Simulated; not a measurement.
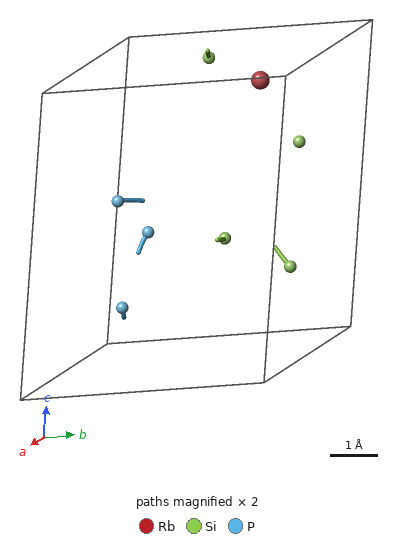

First-principles dynamics of an amorphous cell of composition RbSi4P3 (8 atoms in the cell), 20 fs long. Dots mark each atom's position at evenly spaced times, in the colour of its element; spheres stand at the starting positions. The excursions are magnified 2 times. Seen slightly off an axis in the simulation cell.

Level of theory: DFT, PAW plane waves, PBE. Settings: plane-wave cutoff 420 eV; k-point mesh 3 × 3 × 2; Fermi-Dirac smearing 0.05 eV; Nosé-Hoover thermostat (NVT); set temperature 2000 K; time step 1 fs.

How do the atoms move?

Answer. In the second half of the run the atoms are, in the root-mean-square, this far from where they began (common drift taken out): P 0.20 Å, Si 0.20 Å, Rb 0.06 Å. The run lasts only 20 fs, too short to tell vibration from diffusion. The mean temperature in the second half is 2096 K (standard deviation 20 K). The potential energy in the second half lies on average 10.9 meV per atom below the first frame.

Limits of the set-up: the k-point mesh is coarse for a cell with partly filled bands; the periodic images lie only 5.1 Å apart, so the values are limited by the cell's size.

The run behind this (8 atoms in its input) took 34 s of wall time on 2 threads of Arm Neoverse V2, with a peak memory of 0.39 GiB. Launch command: `dft run input.yaml --threads 2 --pin off --max-ram 2560MiB --backend cpu --events-out ev --progress --plain --runs-dir out`. The host was shared, so the time is rough. The program was a development build.
